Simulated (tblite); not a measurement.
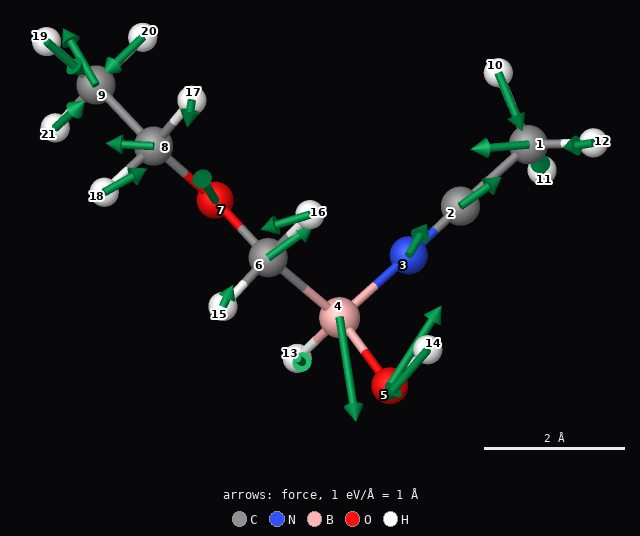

Starting geometry of C5H12BNO2 with the computed forces as green arrows. Style: ball-and-stick. Shown at a tilt.

Method: GFN2-xTB geometry optimisation, gas phase in tblite. 

What follows when this structure is relaxed?

It isn't relaxed: the largest force vector, on B4, is 1.62 eV/Å. The final displacements have little in common with the starting forces (cosine between the two patterns 0.12). The largest move after the best rigid fit is that of H10, 1.81 Å. Largest moves by element: H 1.81 Å, C 1.37 Å, B 0.59 Å, O 0.58 Å, N 0.43 Å. Among the contacts that change: N3–B4 1.490 → 1.616 Å, B4–O5 1.488 → 1.400 Å, B4–C6 1.613 → 1.658 Å, C1–C2 1.466 → 1.427 Å. Bond angles that change, for instance: C2–N3–B4 178.2° → 146.2°, N3–B4–C6 110.4° → 99.3°, N3–B4–H13 109.8° → 101.6°. Groups turn about B4–C6 by about 25°, B4–O5 by about 20°. Over 196 geometry steps the energy falls by 9.74 kcal/mol.

The GFN2-xTB geometry optimisation behind this (21 atoms in its input) needed 4.9 s on one thread of Intel Xeon at 2.5 GHz, with a peak memory of 0.18 GiB. The host was shared with other jobs.
